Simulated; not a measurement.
# CoSi6Ni2: a closer look at a trial structure

The task, for CoSi6Ni2: compute bands, density of states and charges, tighten the relaxation and compute its phonons.

Method: DFT PBE, scalar-relativistic, plane waves, PAW.

1 further run of the same task is left out (it didn't finish).

### Step 1. The structure to begin with

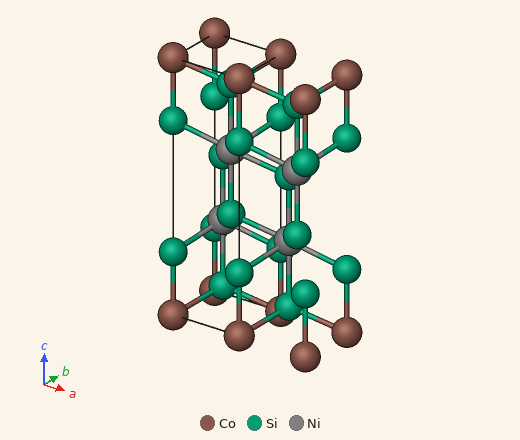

The starting structure, seen slightly off an axis (cobalt brown, silicon teal, nickel grey). 2×1×1 cells are drawn. Atoms on the faces are drawn again on the opposite ones.

Coordinates:

```
CELL_PARAMETERS angstrom
3.82193 0.00000 0.00000
-1.91096 3.30989 0.00000
0.00000 0.00000 9.34183
ATOMIC_POSITIONS crystal
Co 0.00000 0.00000 0.00000
Si 0.33333 0.66667 0.58494
Si 0.66667 0.33333 0.92161
Si 0.00000 0.00000 0.24472
Si 0.33333 0.66667 0.07839
Si 0.66667 0.33333 0.41506
Si 0.00000 0.00000 0.75528
Ni 0.33333 0.66667 0.33406
Ni 0.66667 0.33333 0.66594
```

The cell was relaxed beforehand at this level, from a generated guess; it is a trial structure. At a tolerance of 0.05 Å it has space group P-3m1 (No. 164); it has 13.13 Å³/atom, an uncorrected energy of -0.42 eV/atom over the elements.

### Step 2. Electronic structure at the relaxed geometry

File input.yaml:

```yaml
crystal:
  lattice:
    - [3.8219293457, 0.0, 0.0]
    - [-1.9109646728, 3.3098879048, 0.0]
    - [0.0, 0.0, 9.3418291655]
  atoms:
    - { symbol: Co, position: [0.0, 0.0, 0.0] }
    - { symbol: Si, position: [0.3333333333, 0.6666666667, 0.584940664] }
    - { symbol: Si, position: [0.6666666667, 0.3333333333, 0.9216134987] }
    - { symbol: Si, position: [0.0, 0.0, 0.2447231394] }
    - { symbol: Si, position: [0.3333333333, 0.6666666667, 0.0783865013] }
    - { symbol: Si, position: [0.6666666667, 0.3333333333, 0.415059336] }
    - { symbol: Si, position: [0.0, 0.0, 0.7552768606] }
    - { symbol: Ni, position: [0.3333333333, 0.6666666667, 0.3340566626] }
    - { symbol: Ni, position: [0.6666666667, 0.3333333333, 0.6659433374] }
basis:
  ecutwfc: 420
kpoints:
  mp_grid: { grid: [12, 12, 4] }
  band_path:
    path:
      - [[0.0, 0.0, 0.0], [0.5, 0.0, 0.0], [0.33333333, 0.33333333, 0.0], [0.0, 0.0, 0.0], [0.0, 0.0, 0.5], [0.5, 0.0, 0.5], [0.33333333, 0.33333333, 0.5], [0.0, 0.0, 0.5]]
      - [[0.5, 0.0, 0.5], [0.5, 0.0, 0.0]]
      - [[0.33333333, 0.33333333, 0.5], [0.33333333, 0.33333333, 0.0]]
    npoints: 14
hamiltonian:
  xc: pbe
scf:
  occupations: { method: gaussian, width: 0.1 }
  n_extra_bands: 22
output:
  forces: true
  stress: true
  eigenvalues: true
  populations: true
  dos: { projected: true, de: 0.02, nscf_kmesh: { grid: [15, 15, 5] } }
  bader: true
```

On the command line:

```sh
dft run input.yaml --threads 1 --pin off --max-ram 2560MiB --backend cpu --events-out ev --progress --plain --runs-dir out
```

Log:

```text
Warning: RAYON_NUM_THREADS=1 ignored (pool sized by the plan → 1); use --threads N
scf.n_extra_bands = 22 over 39 filled bands (N_el = 77.0): the run solves 61 bands
Engine: dft, x86_64-unknown-linux-gnu
Pseudopotentials: kind: paw
Pseudopotential: Co, paw, valence charge 17, recommended cutoff 420 eV (normal), Co.paw
Pseudopotential: Si, paw, valence charge 4, recommended cutoff 420 eV (normal), Si.paw
Pseudopotential: Ni, paw, valence charge 18, recommended cutoff 420 eV (normal), Ni.paw
Functional definition: PBE
  parameter kappa = 0.804
  parameter beta = 0.06672455060314922
  exchange = pbe_x(kappa = kappa, mu = beta*pi^2/3)
  correlation = pbe_c(beta = beta)
Crystal: 9 atoms, lattice volume = 118.176 Å³
Basis set: ecut = 420 eV, 2287 PW (Γ), exchange–correlation on 54×54×128 points (8 copies of the dense FFT grid, shifted against one another)
Bands: 61, of which v1, the nominal top of the filled ones, is band 39 counted from 1 (38 counted from 0)
Symmetry: 12 space group operations
Space group: P-3m1 (ITA 164), of the structure as read, at distance tolerance 4.9e-5 Å
k-points: 69 of 576
Non-local potential: Co, projectors of the file, l = 0: 3, l = 1: 2, l = 2: 3, l = 3: 1
Non-local potential: Si, projectors of the file, l = 0: 2, l = 1: 2, l = 2: 2
Non-local potential: Ni, projectors of the file, l = 0: 3, l = 1: 2, l = 2: 3, l = 3: 1
PAW form: soft (Blöchl's): semilocal exchange-correlation on the pseudo side does not see the compensation charge
PAW one-centre angular grid: Co, 590 points (default); XC on 64 Gauss nodes
PAW one-centre angular grid: Si, 110 points (default); XC on 64 Gauss nodes
PAW one-centre angular grid: Ni, 590 points (default); XC on 64 Gauss nodes
Initial density: superposition of atomic densities (neutral atoms: chi_scale 0, normalization atom), corrected by the library's trained network
Initial wavefunctions: pseudopotential atomic-orbital guess
Functional: x = pbe(κ = 0.804, μ = 0.2195149727645171), c = pbe(β = 0.06672455060314922)
SCF iter   1: F=—  HF=-20624.269091 eV  |F-HF|=—  |Δ(HF+E_count)|=         —  Δρ=1.40e-2  dr2=2.32e-1  ethr=1.77e-3  ⟨swp⟩=5.7  Hψ=17932  notcnv=0  defer=402
preconditioner: auto → Resta (q_TF=auto, 2.540 Å⁻¹)  ε∞=6.7  [insulator: Δε(μ)=0.130 eV  Ē_g=10.375 eV  σ=0.100 eV  W_gap=0.62  n_scr=36 (ndim 8)  ℏωp=24.9 eV  f_vac=0.001  D(μ)=0.98/eV (n_scr^D=2)  ε∞_Penn≈6.7]
SCF iter   2: F=—  HF=-20624.250347 eV  |F-HF|=—  |Δ(HF+E_count)|=   1.87e-2  Δρ=5.83e-3  dr2=5.48e-2  ethr=3.02e-4  ⟨swp⟩=2.0  Hψ=5211  notcnv=0  defer=503
SCF iter   3: F=—  HF=-20624.244631 eV  |F-HF|=—  |Δ(HF+E_count)|=   5.72e-3  Δρ=1.42e-3  dr2=2.34e-3  ethr=7.12e-5  ⟨swp⟩=1.4  Hψ=3418  notcnv=0  defer=503
SCF iter   4: F=—  HF=-20624.244628 eV  |F-HF|=—  |Δ(HF+E_count)|=   3.57e-6  Δρ=2.80e-4  dr2=1.27e-4  ethr=3.04e-6  ⟨swp⟩=2.4  Hψ=4059  notcnv=0  defer=503
SCF iter   5: F=—  HF=-20624.244639 eV  |F-HF|=—  |Δ(HF+E_count)|=   1.17e-5  Δρ=2.17e-4  dr2=4.33e-5  ethr=1.65e-7  ⟨swp⟩=2.1  Hψ=4801  notcnv=0  defer=503
SCF iter   6: F=—  HF=-20624.244537 eV  |F-HF|=—  |Δ(HF+E_count)|=   1.03e-4  Δρ=3.64e-5  dr2=1.42e-6  ethr=5.62e-8  ⟨swp⟩=2.0  Hψ=3757  notcnv=0  defer=525
SCF iter   7: F=-20624.244537 eV  HF=-20624.244537 eV  |F-HF|=4.98e-8  |Δ(HF+E_count)|=   5.27e-7  Δρ=9.07e-6  dr2=9.42e-8  ethr=1.30e-10  ⟨swp⟩=11.5  Hψ=25428  notcnv=0
SCF 1 converged in 7 iterations: F = -20624.244537 eV  dr2 = 9.42e-8
NSCF: frozen V_eff on 129 k-points
NSCF: frozen V_eff on 119 k-points
SCF converged after 7 iterations
Free energy (F): -20624.244537 eV
Harris-Foulkes:  -20624.244537 eV  (|F-HF|=4.98e-8)
Internal energy: -20624.238128 eV  (E = F + TS)
E sigma→0 (E₀):  -20624.241332 eV
Entropy (-TS):   -0.006410 eV (-0.712 meV/atom)
Fermi energy:    13.112728 eV
--- Per-component energies (eV) ---
  E_band       = -981.808405
  E_kinetic    = 1286.941666
  E_local      = -13929.630639  (includes V_loc(G=0)·N_el)
  E_nonlocal   = 1857.532641
  E_hartree    = 6032.879618
  E_xc         = -672.329413
  E_vxc        = -721.883997  (∫ρ·V_xc dr)
  E_paw        = -7842.701355  (= ΣΔE_a)
  E_vpaw       = -1540.550838  (= ΣTr[D̂ρ^β])
  E_aug_tail   = 0.001040  (compensation charges beyond the density's cutoff)
  E_ewald      = -7356.931686
  E_smearing   = -0.006410  (= −TS)
  E_closure    = 0.000000  (closes the sum)
  Σ components = -20624.244537   (vs F -20624.244537, Δ=0.00e0)
--- Forces (eV/Å), atoms counted from 1 ---
  atom   1  Co     0.00000000    -0.00000000     0.00000000
  atom   2  Si    -0.00000000    -0.00000000     0.00170665
  atom   3  Si    -0.00000000    -0.00000000     0.00165094
  atom   4  Si     0.00000000    -0.00000000     0.00315969
  atom   5  Si     0.00000000     0.00000000    -0.00165094
  atom   6  Si     0.00000000     0.00000000    -0.00170665
  atom   7  Si     0.00000000     0.00000000    -0.00315969
  atom   8  Ni     0.00000000     0.00000000    -0.00034809
  atom   9  Ni    -0.00000000    -0.00000000     0.00034809
  max |Σ_I F_I| component: 3.70e-17 eV/Å
--- Stress (GPa, compression-positive) ---
       -0.008506      -0.000000      -0.000000
       -0.000000      -0.008506      -0.000000
       -0.000000      -0.000000       0.019874
  P = ⅓ Tr σ = 0.0010 GPa (0.010 kbar)
--- Band table (eV; the first three rows and the last of 69) ---
  k-point 0: bands = ["-91.4348", "-91.4348", "-82.1427", "-51.8362", "-51.8362", "-51.8361", "-51.8361", "-51.8128", "-51.8123", "-45.4956", "-45.4308", "-45.4308", "-0.5351", "1.0790", "1.0860", "5.3249", "5.3687", "8.1147", "8.1147", "8.2043", "8.3977", "8.3977", "8.8071", "8.8071", "9.7203", "9.7203", "9.7642", "9.7642", "10.1166", "10.6007", "10.6007", "10.6110", "12.6171", "12.6171", "12.7184", "12.7184", "13.0148", "14.7535", "14.8350", "15.1898", "15.1898", "15.3115", "15.3966", "15.3966", "15.6739", "15.6739", "15.7034", "15.9324", "15.9324", "16.2943", "16.6684", "18.0195", "18.0614", "18.0614", "20.1420", "20.1420", "20.1745", "20.1745", "20.4114", "20.4114", "20.8224"]
  k-point 1: bands = ["-91.4348", "-91.4348", "-82.1427", "-51.8362", "-51.8362", "-51.8361", "-51.8361", "-51.8128", "-51.8123", "-45.4956", "-45.4308", "-45.4308", "-0.4317", "0.3868", "1.9396", "4.1933", "6.4469", "7.9820", "8.1339", "8.1339", "8.3720", "8.3720", "8.7955", "8.7955", "9.6851", "9.6851", "9.8383", "9.8383", "9.9012", "10.6322", "10.6322", "11.1257", "12.1345", "12.1345", "12.9821", "13.3151", "13.3151", "14.1686", "14.4553", "14.6892", "14.6892", "15.0262", "15.3531", "15.3531", "15.9960", "15.9960", "16.1349", "16.3161", "16.3161", "16.8250", "17.1302", "17.7102", "17.7102", "17.8353", "18.8704", "18.8704", "19.6194", "21.0500", "21.0500", "21.6026", "21.6026"]
  k-point 2: bands = ["-91.4348", "-91.4348", "-82.1427", "-51.8362", "-51.8362", "-51.8361", "-51.8361", "-51.8128", "-51.8123", "-45.4956", "-45.4308", "-45.4308", "-0.1429", "-0.1014", "2.6993", "3.3258", "7.3051", "7.4207", "8.1584", "8.1584", "8.3408", "8.3408", "8.7849", "8.7849", "9.6745", "9.6745", "9.7856", "9.8859", "9.8859", "10.6735", "10.6735", "11.8993", "11.9062", "11.9062", "12.3913", "13.8695", "13.8695", "14.0114", "14.0675", "14.1399", "14.1399", "15.0675", "15.3221", "15.3221", "16.1146", "16.3167", "16.3167", "16.5355", "16.5355", "17.3181", "17.3473", "17.8200", "17.8200", "17.8554", "17.8554", "18.4069", "18.4632", "22.4343", "22.4343", "22.4682", "22.4682"]
  k-point 68: bands = ["-91.4348", "-91.4348", "-82.1426", "-51.8367", "-51.8366", "-51.8366", "-51.8366", "-51.8124", "-51.8124", "-45.4954", "-45.4319", "-45.4319", "3.6927", "3.6927", "3.7404", "3.9904", "3.9904", "4.0248", "7.2289", "7.2497", "7.2497", "7.3179", "7.3179", "7.4447", "9.1744", "9.1744", "9.6008", "9.6344", "9.7764", "9.7764", "9.9117", "10.2639", "10.2639", "10.3861", "10.8678", "10.8678", "10.9732", "11.6779", "11.6779", "14.9243", "15.1446", "15.1446", "15.5734", "15.5734", "15.9488", "19.0386", "19.0386", "19.0688", "19.1773", "19.1773", "19.3726", "20.0939", "20.0939", "20.3891", "20.4627", "20.8711", "20.8711", "24.4728", "24.4728", "24.6325", "25.3034"]
--- Löwdin populations: 9 sites ---
  site symbol       q [e]
     0     Co     16.6905
     1     Si      4.0848
     2     Si      3.9901
     3     Si      4.0474
     4     Si      3.9901
     5     Si      4.0848
     6     Si      4.0474
     7     Ni     17.4910
     8     Ni     17.4910
  spilling = 0.014063 (of n_electrons = 77.000000)
--- Bader charges: 9 sites ---
  site symbol  charge [e]  shift [e]
     0     Co     -0.9375     0.0047
     1     Si      0.4428     0.0055
     2     Si      0.4644     0.0027
     3     Si      0.4442     0.0047
     4     Si      0.4645     0.0027
     5     Si      0.4428     0.0055
     6     Si      0.4442     0.0047
     7     Ni     -0.8826     0.0106
     8     Ni     -0.8826     0.0106
  estimated error of the sums over rays = 5.1e-4 e
```

Wall time 4.2 min (1 thread of Intel Xeon at 2.70GHz, shared host); peak memory 0.84 GiB.

By site:

| atom | Löwdin electrons | Bader charge (e) | Bader volume (Å³) |
| --- | --- | --- | --- |
| Co1 | 16.69 | -0.94 | 13.1 |
| Si2 | 4.08 | +0.44 | 13.3 |
| Si3 | 3.99 | +0.46 | 12.8 |
| Si4 | 4.05 | +0.44 | 13.2 |
| Si5 | 3.99 | +0.46 | 12.8 |
| Si6 | 4.08 | +0.44 | 13.3 |
| Si7 | 4.05 | +0.44 | 13.2 |
| Ni8 | 17.49 | -0.88 | 13.3 |
| Ni9 | 17.49 | -0.88 | 13.3 |

The Löwdin counts miss 1.08 of the 77 electrons, which the atomic orbitals do not span, so they are no charges.

bands.tsv at the labelled points (eV, zero at the Fermi level; the bands nearest the Fermi level):

```
point  band 36  band 37  band 38  band 39  band 40  band 41  band 42  band 43
    Γ    -0.39    -0.10     1.64     1.72     2.08     2.08     2.20     2.28
    M    -2.01    -1.89    -1.51    -1.46     0.07     0.73     1.37     1.88
    K    -2.34    -2.08    -1.47    -1.47     0.82     0.96     0.96     4.14
    Γ    -0.39    -0.10     1.64     1.72     2.08     2.08     2.20     2.28
    A     0.76     0.76     0.90     0.95     1.03     1.03     1.96     2.21
    L    -1.92    -1.85    -1.23    -1.17     0.15     0.75     2.00     2.28
    H    -2.25    -2.14    -1.44    -1.44     1.81     2.03     2.03     2.46
    A     0.76     0.76     0.90     0.95     1.03     1.03     1.96     2.21
    L    -1.92    -1.85    -1.23    -1.17     0.15     0.75     2.00     2.28
    M    -2.01    -1.89    -1.51    -1.46     0.07     0.73     1.37     1.88
    H    -2.25    -2.14    -1.44    -1.44     1.81     2.03     2.03     2.46
    K    -2.34    -2.08    -1.47    -1.47     0.82     0.96     0.96     4.14
```

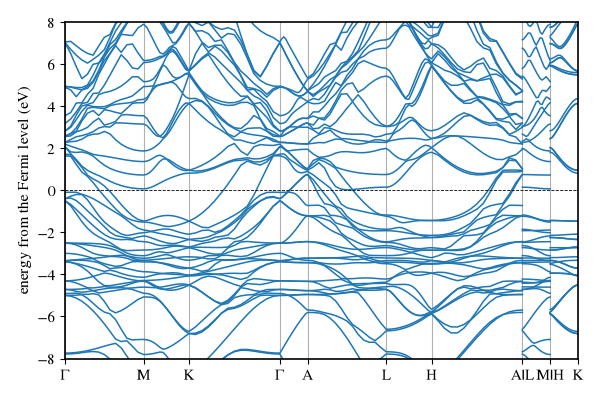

Bands along the path. Deeper bands lie below the window drawn.

States per cell in windows of 1 eV, from dos.tsv and pdos.tsv (zero at the Fermi level):

```csv
from,to,total,Co 3d,Si 3s,Si 3p,Ni 3d
-8,-7,2.24,0.13,0.93,0.81,0.30
-7,-6,2.38,0.13,0.47,1.27,0.38
-6,-5,3.64,0.22,0.29,2.04,0.92
-5,-4,8.64,0.93,0.25,3.64,3.59
-4,-3,10.25,1.05,0.15,1.60,7.10
-3,-2,8.77,2.98,0.18,1.38,3.81
-2,-1,6.01,2.18,0.19,2.07,1.17
-1,0,2.18,0.45,0.19,1.01,0.30
0,1,2.67,0.32,0.73,0.82,0.58
1,2,4.06,0.44,1.14,1.61,0.48
2,3,4.04,0.32,0.43,1.99,0.36
3,4,4.14,0.25,0.53,2.13,0.21
4,5,4.63,0.15,0.45,2.34,0.15
5,6,4.65,0.09,0.33,2.31,0.10
```

Below -8 eV lie 33 or so more states.

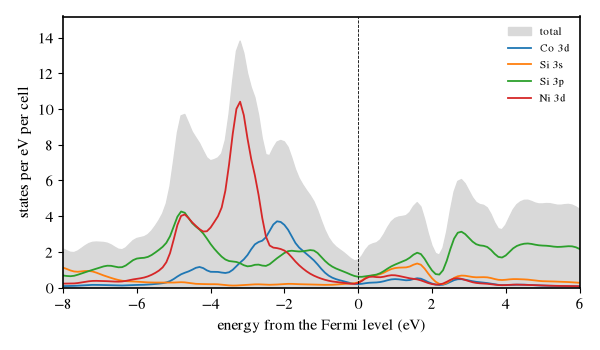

Total and projected density of states, smoothed over about 0.40 eV.

### Step 3. Changing settings: chi_scale 0.0

Edit input.yaml of step 2 so:

```diff
@@ -19,8 +19,2 @@
   mp_grid: { grid: [12, 12, 4] }
-  band_path:
-    path:
-      - [[0.0, 0.0, 0.0], [0.5, 0.0, 0.0], [0.33333333, 0.33333333, 0.0], [0.0, 0.0, 0.0], [0.0, 0.0, 0.5], [0.5, 0.0, 0.5], [0.33333333, 0.33333333, 0.5], [0.0, 0.0, 0.5]]
-      - [[0.5, 0.0, 0.5], [0.5, 0.0, 0.0]]
-      - [[0.33333333, 0.33333333, 0.5], [0.33333333, 0.33333333, 0.0]]
-    npoints: 14
 hamiltonian:
@@ -29,9 +23,6 @@
   occupations: { method: gaussian, width: 0.1 }
-  n_extra_bands: 22
+  initial_density: { chi_scale: 0.0 }
 output:
   forces: true
+  eigenvalues: true
   stress: true
-  eigenvalues: true
-  populations: true
-  dos: { projected: true, de: 0.02, nscf_kmesh: { grid: [15, 15, 5] } }
-  bader: true
```

On the command line:

```sh
dft run input.yaml --threads 1 --pin off --max-ram 2560MiB --backend cpu --events-out ev --progress --plain --runs-dir out
```

Log, cut to the lines that bear on the results:

```text
Warning: RAYON_NUM_THREADS=1 ignored (pool sized by the plan → 1); use --threads N
[...]
[... 5 set-up lines as earlier in the session ...]
[...]
Crystal: 9 atoms, lattice volume = 118.176 Å³
Basis set: ecut = 420 eV, 2287 PW (Γ), exchange–correlation on 54×54×128 points (8 copies of the dense FFT grid, shifted against one another)
Bands: 48, of which v1, the nominal top of the filled ones, is band 39 counted from 1 (38 counted from 0)
[... 2 set-up lines as earlier in the session ...]
k-points: 69 of 576
[...]
SCF converged after 12 iterations
Free energy (F): -20624.244537 eV
[...]
E sigma→0 (E₀):  -20624.241332 eV
Entropy (-TS):   -0.006410 eV (-0.712 meV/atom)
Fermi energy:    13.112669 eV
[...]
--- Forces (eV/Å), atoms counted from 1 ---
  atom   1  Co    -0.00000000    -0.00000000     0.00000000
  atom   2  Si    -0.00000000    -0.00000000     0.00169249
  atom   3  Si    -0.00000000    -0.00000000     0.00165760
  atom   4  Si    -0.00000000    -0.00000000     0.00316867
  atom   5  Si     0.00000000     0.00000000    -0.00165760
  atom   6  Si     0.00000000     0.00000000    -0.00169249
  atom   7  Si     0.00000000     0.00000000    -0.00316867
  atom   8  Ni     0.00000000     0.00000000    -0.00043506
[...]
--- Stress (GPa, compression-positive) ---
       -0.008180      -0.000000      -0.000000
       -0.000000      -0.008180      -0.000000
       -0.000000      -0.000000       0.020011
  P = ⅓ Tr σ = 0.0012 GPa (0.012 kbar)
--- Band table (eV; the first three rows and the last of 69) ---
[...]
```

Run time: 35 s. Hardware: 1 thread of Intel Xeon at 2.70GHz, shared host; peak memory 0.59 GiB.

| run | ending | energy change | pressure (GPa) | gap (eV) | force (eV/Å) | cycles | time |
| --- | --- | --- | --- | --- | --- | --- | --- |
| step 2 | converged | 0 | 0.0 | 0.00 | 0.00 | 7 | 4.2 min |
| variant | converged | 0.0 meV/atom | 0.0 | 0.00 | 0.00 | 12 | 35 s |

Same state: the changed start leaves the energy within 0.5 meV/atom.

### Step 4. A stricter relaxation, on the response runs' mesh and smearing

Edit input.yaml of step 2 so:

```diff
@@ -19,8 +19,2 @@
   mp_grid: { grid: [12, 12, 4] }
-  band_path:
-    path:
-      - [[0.0, 0.0, 0.0], [0.5, 0.0, 0.0], [0.33333333, 0.33333333, 0.0], [0.0, 0.0, 0.0], [0.0, 0.0, 0.5], [0.5, 0.0, 0.5], [0.33333333, 0.33333333, 0.5], [0.0, 0.0, 0.5]]
-      - [[0.5, 0.0, 0.5], [0.5, 0.0, 0.0]]
-      - [[0.33333333, 0.33333333, 0.5], [0.33333333, 0.33333333, 0.0]]
-    npoints: 14
 hamiltonian:
@@ -28,4 +22,3 @@
 scf:
-  occupations: { method: gaussian, width: 0.1 }
-  n_extra_bands: 22
+  occupations: { method: fermi_dirac, width: 0.15 }
 output:
@@ -34,4 +27,6 @@
   eigenvalues: true
-  populations: true
-  dos: { projected: true, de: 0.02, nscf_kmesh: { grid: [15, 15, 5] } }
-  bader: true
+relax:
+  adjacent_minimum: "off"
+  f_tol: 0.001
+  max_steps: 60
+  cell: { stress_tol: 0.01 }
```

On the command line:

```sh
dft run input.yaml --threads 1 --pin off --max-ram 2560MiB --backend cpu --events-out ev --progress --plain --runs-dir out
```

Log, cut to the lines that bear on the results:

```text
Warning: RAYON_NUM_THREADS=1 ignored (pool sized by the plan → 1); use --threads N
band count auto-derived: 49 (N_el = 77.0; filled up to band 39; 48 by the electrons, moments and atoms)
[...]
[... 5 set-up lines as earlier in the session ...]
[...]
Crystal: 9 atoms, lattice volume = 118.176 Å³
Basis set: ecut = 420 eV, 2287 PW (Γ), exchange–correlation on 54×54×128 points (8 copies of the dense FFT grid, shifted against one another)
Bands: 49, of which v1, the nominal top of the filled ones, is band 39 counted from 1 (38 counted from 0)
[... 1 set-up line as earlier in the session ...]
[...]
  cell:  # Å, volume = 118.2912 Å³
    - [3.822366760039835, -2.887075092690438e-11, 2.399940651379533e-33]
    - [-1.9111833799949147, 3.3102667167901503, 5.901262377713822e-33]
    - [5.866104144097562e-33, 2.0042522492333336e-32, 9.348829175771908]
  atoms:
    - { symbol: Co, position: [9.650202746169613e-36, 3.60975932497166e-35, -3.8686291277570336e-21] }
    - { symbol: Si, position: [0.33333333333333337, 0.6666666666666667, 0.58480980083332] }
    - { symbol: Si, position: [0.6666666666666666, 0.33333333333333337, 0.9214497300054584] }
    - { symbol: Si, position: [3.927063340492107e-34, 4.49468912966199e-34, 0.24482797113660779] }
    - { symbol: Si, position: [0.33333333333333337, 0.6666666666666667, 0.07855026999454175] }
    - { symbol: Si, position: [0.6666666666666666, 0.33333333333333337, 0.4151901991666802] }
    - { symbol: Si, position: [-3.173013397817132e-34, -4.330364264862305e-34, 0.7551720288633923] }
    - { symbol: Ni, position: [0.33333333333333337, 0.6666666666666667, 0.3338890370081815] }
    - { symbol: Ni, position: [0.6666666666666666, 0.33333333333333337, 0.6661109629918185] }
```

Wall time 2 min (1 thread of Intel Xeon at 2.70GHz, shared host); peak memory 0.64 GiB.

Step by step:

| step | energy from step 1 (eV/cell) | largest force component (eV/Å) | pressure (GPa) | volume (Å³) |
| --- | --- | --- | --- | --- |
| 1 | 0.0000 | 0.0294 | 0.15 | 118.18 |
| 2 | -0.0001 | 0.0174 | 0.07 | 118.24 |
| 3 | -0.0001 | 0.0003 | 0.00 | 118.29 |
| 4 | -0.0002 | 0.0003 | 0.00 | 118.29 |

Step 1 is the start. Step 4 repeats the geometry before it on a plane-wave basis chosen anew for that cell, so its energy need not be comparable with the rows above.

|  | before | after | change |
| --- | --- | --- | --- |
| a (Å) | 3.822 | 3.822 | 0.0 % |
| b (Å) | 3.822 | 3.822 | 0.0 % |
| c (Å) | 9.342 | 9.349 | +0.1 % |
| volume (Å³/atom) | 13.13 | 13.14 | +0.1 % |
| shortest distance (Å) | 2.286 | 2.289 | +0.1 % |
| space group (0.01 Å) | P-3m1 | P-3m1 | same |

Forces and stress were held to the start's 12 operations: a distortion of lower symmetry was not tested.

(Continued in part 2 of 2.)
